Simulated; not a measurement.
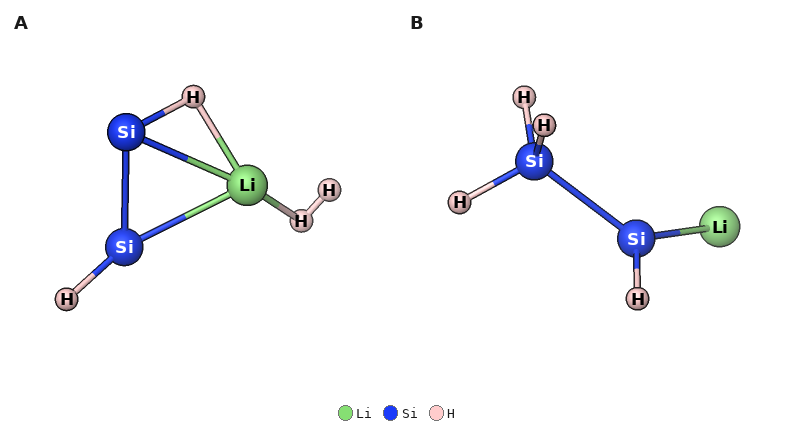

2 stationary structures of one formula. State: neutral, doublet. Geometries: PBE0-D4/def2-TZVP. Electronic energies: UHF-CCSD(T) (frozen core)/def2-TZVPP, without zero-point energy. No frequency run is at hand to confirm each as a minimum. Each is one conformer, not always the lowest.

> Which structure is the most stable?

B is lowest (Cs); A lies 30.1 kcal/mol above it (C1).

Give E(B) − E(A) in kcal/mol at these levels too: PBE0-D4/def2-TZVPP; UHF-CCSD(T) (frozen core)/def2-TZVPP; PBE-D4/def2-TZVPP; r2SCAN-D4/def2-TZVPP; ωB97M-V/def2-TZVPP; PBE0-D4/def2-TZVP; B3LYP-D4/def2-TZVPP.

| level | E(B) − E(A) (kcal/mol) |
| --- | --- |
| PBE0-D4/def2-TZVPP | −31.8 |
| UHF-CCSD(T) (frozen core)/def2-TZVPP | −30.1 |
| PBE-D4/def2-TZVPP | −25.8 |
| r2SCAN-D4/def2-TZVPP | −30.6 |
| ωB97M-V/def2-TZVPP | −32.4 |
| PBE0-D4/def2-TZVP | −32.7 |
| B3LYP-D4/def2-TZVPP | −30.2 |

The determinant isn't a pure spin state (⟨S²⟩ up to 1.14).

Cost: 14 timed runs behind this (inputs of 7 atoms) took 3.1 to 72 s of wall time each (median 12 s), on 2 threads of Arm Neoverse V2. For example: PBE-D4/def2-TZVPP (2 runs), 3.1 to 5.5 s each; CCSD(T)/def2-TZVPP (2 runs), 49 to 72 s each. This isn't a like-for-like benchmark. The hosts were shared, and the program was a development build.
